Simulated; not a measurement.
SnH₂OCl₂: several calculations on one system

### Relaxation

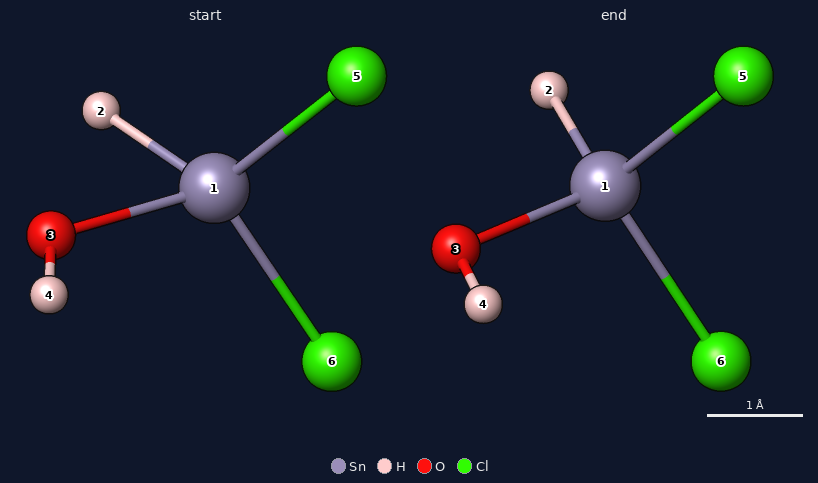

The structure of SnH2OCl2 before (left) and after (right) a relaxation, at one scale.

The picture is a ball-and-stick view, seen at a tilt.

The run was meant to prepare an end point of a later path (reaction) calculation, from a guessed geometry; whether the relaxed structure still is that end point isn't judged here.

All numbers below come from RKS PBE/def2-SVP.

Input
```yaml
crystal:
  periodic: [false, false, false]
  atoms:
    - { symbol: Sn, position_ang: [0.056529, -0.068666, 0.348869] }
    - { symbol: H, position_ang: [0.361593, 0.068275, 2.037574] }
    - { symbol: O, position_ang: [1.999036, -0.307486, 0.534842] }
    - { symbol: H, position_ang: [2.545318, -0.501037, -0.25422] }
    - { symbol: Cl, position_ang: [-0.636904, 1.782297, -0.938704] }
    - { symbol: Cl, position_ang: [-1.055772, -1.925484, -0.58816] }
basis:
  gaussian: { orbitals: def2-SVP }
hamiltonian:
  xc: pbe
relax:
  f_tol: 0.03
  max_steps: 50
```

Launched with:
```bash
dft run input.yaml --threads 2 --pin off --max-ram 3072MiB --backend cpu --events-out ev --progress --plain --runs-dir out
```

Summarise the run.

Over 5 accepted moves (6 points after the start) the energy falls by 0.504 eV. Largest force component: 1.1 eV/Å at the start, 0.0078 eV/Å at the end. The line search rejected the trial step at point 4 of the run, counted from 0. The atom that moves furthest after the best rigid fit is H2 (0.58 Å). Largest moves by element: H 0.58 Å, O 0.24 Å, Cl 0.24 Å, Sn 0.19 Å. Near-neighbour distances that change, for instance: Sn1–O3 1.966 → 1.991 Å, Sn1–H2 1.721 → 1.715 Å, Sn1–Cl5 2.359 → 2.363 Å. Among the angles between lasting bonds that change: H2–Sn1–O3 75.0° → 107.6°, H2–Sn1–Cl5 121.7° → 112.3°, Sn1–O3–H4 119.9° → 110.6°.

### Relaxation

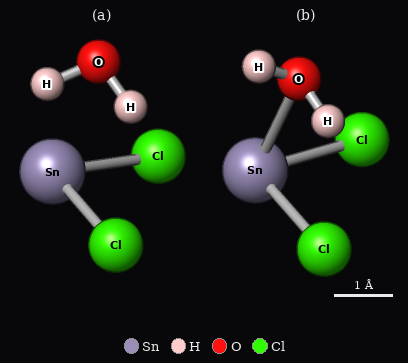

The structure of SnH2OCl2 before (left) and after (right) a relaxation, at one scale.

A ball-and-stick model, seen from a free direction.

The run was meant to prepare an end point of a later path (reaction) calculation, from a guessed geometry; whether the relaxed structure still is that end point isn't judged here.

These are results of RKS PBE/def2-SVP, not measurements.

The input:
```yaml
crystal:
  periodic: [false, false, false]
  atoms:
    - { symbol: Sn, position_ang: [-0.981488, 0.329838, 0.535419] }
    - { symbol: H, position_ang: [1.626124, -0.566696, 1.587435] }
    - { symbol: O, position_ang: [2.108585, -0.095664, 0.861255] }
    - { symbol: H, position_ang: [1.908972, -0.70281, 0.111895] }
    - { symbol: Cl, position_ang: [-1.087302, 1.820486, -1.35319] }
    - { symbol: Cl, position_ang: [-0.30509, -1.737253, -0.602615] }
basis:
  gaussian: { orbitals: def2-SVP }
hamiltonian:
  xc: pbe
relax:
  f_tol: 0.03
  max_steps: 50
output:
  orbitals: {}
```

Command:
```bash
dft run input.yaml --threads 2 --pin off --max-ram 3072MiB --backend cpu --events-out ev --progress --plain --runs-dir out
```

What changed between the two?

The largest move after the best rigid fit is that of O3, 0.54 Å. By element the largest moves are O 0.54 Å, Cl 0.41 Å, H 0.34 Å, Sn 0.21 Å. Among the contacts that change: Sn1–O3 3.136 → 2.456 Å, Sn1–H4 3.098 → 2.627 Å, Sn1–Cl6 2.455 → 2.494 Å, H2–O3 0.991 → 0.979 Å. New bonds form, among them: Sn1–O3 (3.14 → 2.46 Å). Among the angles between lasting bonds that change: H2–O3–H4 99.5° → 103.6°. After 8 accepted moves (9 points after the start) the energy has fallen by 34.8 kJ/mol. The largest force component goes from 0.97 to 0.026 eV/Å. The line search rejected the trial step at point 6 of the run, counted from 0. The run took 16 s on 2 threads of Arm Neoverse V1 (shared host), peak memory 0.13 GiB.

Limits of the set-up: the start holds two separate molecules, 2.5 Å apart at their closest, whose relative position is a soft coordinate and is computed without a dispersion correction.

### Path

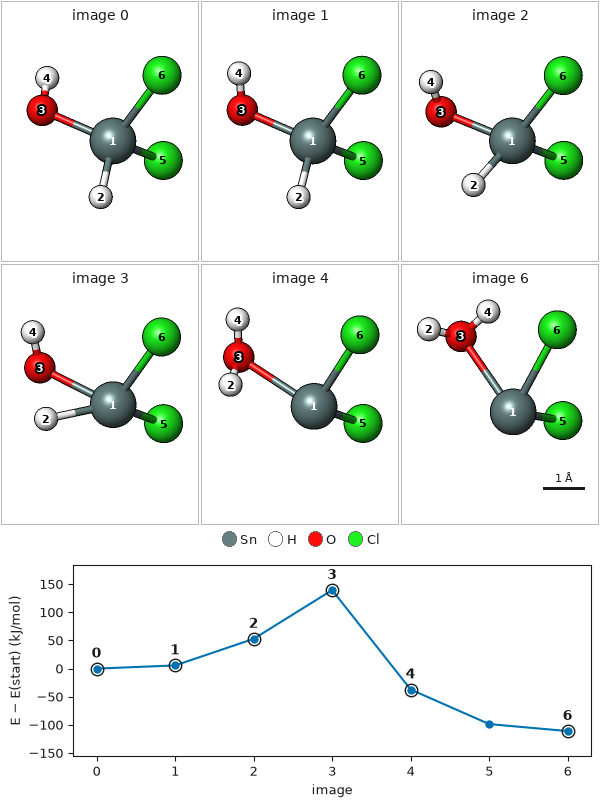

A search for the minimum-energy path of SnH2OCl2 by the nudged elastic band. Images are numbered from 0 (start) to 6 (end). A ball-and-stick model, seen from a free direction.

Theory: RKS PBE/def2-SVP.

Input file:
```yaml
crystal:
  periodic: [false, false, false]
  atoms:
    - { symbol: Sn, position_ang: [0.192869, -0.082154, 0.485776] }
    - { symbol: H, position_ang: [-0.203252, 0.138394, 2.139334] }
    - { symbol: O, position_ang: [2.162727, -0.345614, 0.368762] }
    - { symbol: H, position_ang: [2.436654, -0.483542, -0.559957] }
    - { symbol: Cl, position_ang: [-0.422519, 1.776492, -0.837578] }
    - { symbol: Cl, position_ang: [-0.896679, -1.955678, -0.456136] }
basis:
  gaussian: { orbitals: def2-SVP }
hamiltonian:
  xc: pbe
neb:
  order_check: false
  images: 5
  f_tol: 0.05
  max_iterations: 60
  final_atoms:
    - { symbol: Sn, position_ang: [-0.84961486, 0.30767096, 0.42958852] }
    - { symbol: H, position_ang: [1.70183999, -0.46328719, 1.72683615] }
    - { symbol: O, position_ang: [1.54289802, -0.04206465, 0.85773953] }
    - { symbol: H, position_ang: [1.51890027, -0.80978214, 0.22635726] }
    - { symbol: Cl, position_ang: [-0.36733125, 1.87035062, -1.35249997] }
    - { symbol: Cl, position_ang: [-0.27689218, -1.8149896, -0.7478205] }
  initial_path:
    images:
      - { positions_ang: [[0.192869, -0.082154, 0.485776], [-0.203252, 0.138394, 2.139334], [2.162727, -0.345614, 0.368762], [2.436654, -0.483542, -0.559957], [-0.422519, 1.776492, -0.837578], [-0.896679, -1.955678, -0.456136]] }
      - { positions_ang: [[0.12851208, -0.05391643, 0.3247683], [0.23265699, 0.09655262, 1.9586758], [2.13237963, -0.23320222, 0.45033198], [2.41724742, -0.6439378, -0.20459166], [-0.65652688, 1.84071117, -0.82997702], [-0.98446924, -1.95830934, -0.5590064]] }
      - { positions_ang: [[0.06415516, -0.02567886, 0.1637606], [0.66856598, 0.05471124, 1.7780176], [2.10203227, -0.12079045, 0.53190197], [2.39784085, -0.8043336, 0.15077368], [-0.89053476, 1.90493034, -0.82237605], [-1.07225949, -1.96094068, -0.66187681]] }
      - { positions_ang: [[-0.00020176, 0.00255871, 0.00275291], [1.10447497, 0.01286987, 1.5973594], [2.0716849, -0.00837867, 0.61347195], [2.37843427, -0.96472941, 0.50613903], [-1.12454265, 1.96914952, -0.81477507], [-1.16004973, -1.96357202, -0.76474721]] }
      - { positions_ang: [[-0.28333946, 0.10426279, 0.14503145], [1.30359664, -0.14584915, 1.64051832], [1.89542261, -0.01960733, 0.69489448], [2.09192294, -0.91308032, 0.41287844], [-0.87213885, 1.93621655, -0.9940167], [-0.86566388, -1.91404455, -0.75910497]] }
      - { positions_ang: [[-0.56647716, 0.20596688, 0.28730998], [1.50271832, -0.30456817, 1.68367723], [1.71916031, -0.03083599, 0.776317], [1.8054116, -0.86143123, 0.31961785], [-0.61973505, 1.90328359, -1.17325834], [-0.57127803, -1.86451707, -0.75346273]] }
      - { positions_ang: [[-0.84961486, 0.30767096, 0.42958852], [1.70183999, -0.46328719, 1.72683615], [1.54289802, -0.04206465, 0.85773953], [1.51890027, -0.80978214, 0.22635726], [-0.36733125, 1.87035062, -1.35249997], [-0.27689218, -1.8149896, -0.7478205]] }
```

Launched with:
```bash
dft run input.yaml --threads 2 --pin off --max-ram 3072MiB --backend cpu --events-out ev --progress --plain --runs-dir out
```

What happens along the path, and what is the barrier?

Answer. A hydrogen atom shifts from one atom to another. Breaking: Sn1–H2 (1.71 → 1.78 at the top → 2.96 Å). Forming: H2–O3 (2.99 → 1.69 at the top → 0.98 Å). The highest point, image 3, lies 139.4 kJ/mol above the start and 250.4 kJ/mol above the end; the end is at −111.0 kJ/mol relative to the start. The band converged in 10 iterations. The largest component of the band force went from 9.7 to 0.035 eV/Å. The climbing image converged on the top of the path. Its vibrational analysis gives one imaginary mode (1017i cm⁻¹), as a transition state must have.

Cost: 77 s on 2 threads of Arm Neoverse V1, with other jobs on the host, peak memory 0.13 GiB.
